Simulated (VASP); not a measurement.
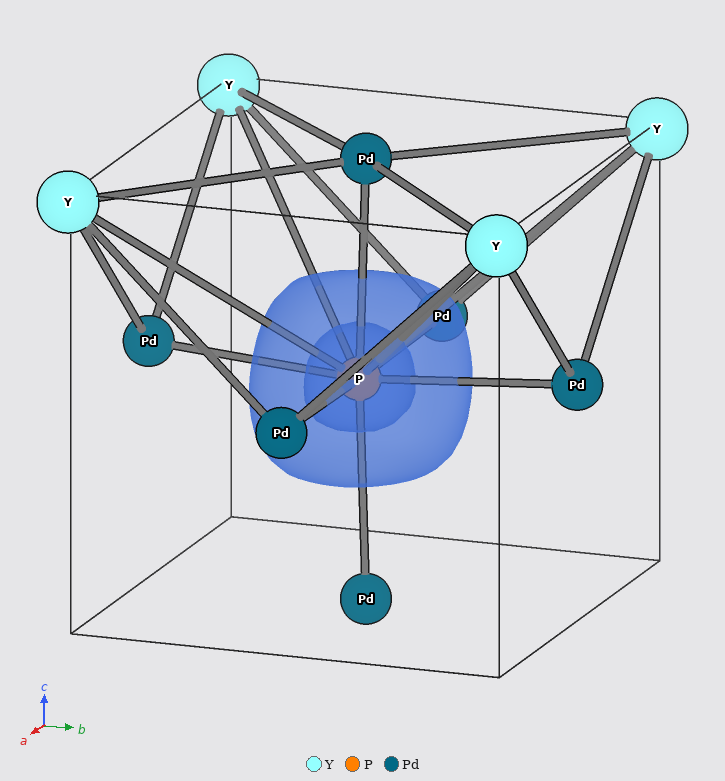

Figure. YPPd3. Isosurface of the ELF at 0.55 (blue), seen slightly off an axis. Only the valence region is drawn (cores and ρ < 0.01 e/Å³ removed). Sticks mark near contacts.

Space group P1; a cell that goes back to a database of computed crystals (as listed there, or changed since), not necessarily the ambient phase; a generated structure, not necessarily the stable one; changed on purpose from its base cell (atoms moved at random by about 0.1 A); not relaxed (largest force 1.7 eV/Å); computed pressure about 29 GPa in this cell.

These are results of VASP, Kohn-Sham DFT of a periodic cell, RPBE with D3(BJ), VASP PAW PBE potentials, minimal, not measurements.

Question: Where are the electrons localised?

Answer: The ELF exceeds this value in one region wrapped around P (its valence shell), counted in one cell of 5 atoms. Any copies at cell faces, edges or corners count once.

Values along some short contacts:
P–Pd (2.04 Å): the ELF peaks at about 0.70 in the valence shell of P, 0.7 Å from its nucleus, and is about 0.50 at the midpoint. Y–Pd (2.76 Å): the ELF is about 0.20 at the midpoint (no localised pair shows between them).

Cost: the VASP run behind this (5 atoms in its input) took 4.4 min of wall time on one MPI rank of Intel Xeon Platinum 8259CL (Skylake/Cascade Lake). The command was `mpirun -np 1 vasp_std > vasp.out`. The host was shared with other jobs.
